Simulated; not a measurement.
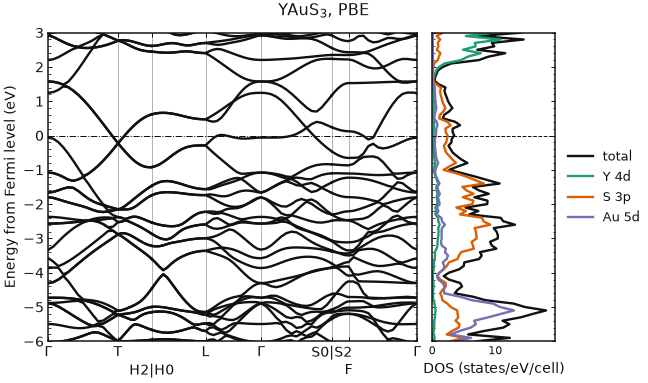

Band structure and density of states. Energies are counted from the Fermi level. The partial curves are projected on Löwdin-orthogonalised atomic shells.

System: YAuS3, space group R-3c, 10 atoms in the cell.

```yaml
crystal:
  lattice:
    - [3.61102, 2.08482, 4.53843]
    - [-3.61102, 2.08482, 4.53843]
    - [0.00000, -4.16965, 4.53843]
  atoms:
    - { symbol: Y, position: [0.75000, 0.75000, 0.75000] }
    - { symbol: Y, position: [0.25000, 0.25000, 0.25000] }
    - { symbol: S, position: [0.86868, 0.25000, 0.63132] }
    - { symbol: S, position: [0.63132, 0.86868, 0.25000] }
    - { symbol: S, position: [0.25000, 0.63132, 0.86868] }
    - { symbol: S, position: [0.13132, 0.75000, 0.36868] }
    - { symbol: S, position: [0.36868, 0.13132, 0.75000] }
    - { symbol: S, position: [0.75000, 0.36868, 0.13132] }
    - { symbol: Au, position: [0.50000, 0.50000, 0.50000] }
    - { symbol: Au, position: [0.00000, 0.00000, 0.00000] }
```

Computed with an electronic-structure code: DFT PBE, scalar-relativistic, plane waves, PAW, no spin polarisation, 6×6×6 k mesh, 420 eV cutoff.

Question: Does this material conduct, going by its bands?

Answer: A metal: 3 bands cross the Fermi level along this path.

Question: Which levels at L lie nearest to the Fermi level?

Answer: At L the nearest levels lie 0.29 eV below and 0.47 eV above the Fermi level.

Question: What carries the states at the Fermi level?

Answer: By projected weight, the states within 0.3 eV of the Fermi level are S 3p (70 %) and Au 5d (15 %).

The structure is an invented one, so it need not be a known or stable phase. Spin-orbit coupling is left out, which matters for Au.

Cost: the PBE single point behind this (10 atoms in its input) took 3.6 min of wall time on one thread of Arm Neoverse V1, with a peak memory of 1 GiB. Launch command: `dft run input.yaml --threads 1 --pin off --max-ram 2560MiB --backend cpu --events-out ev --progress --plain --runs-dir out`. The host was shared with other jobs. The program was a development build.
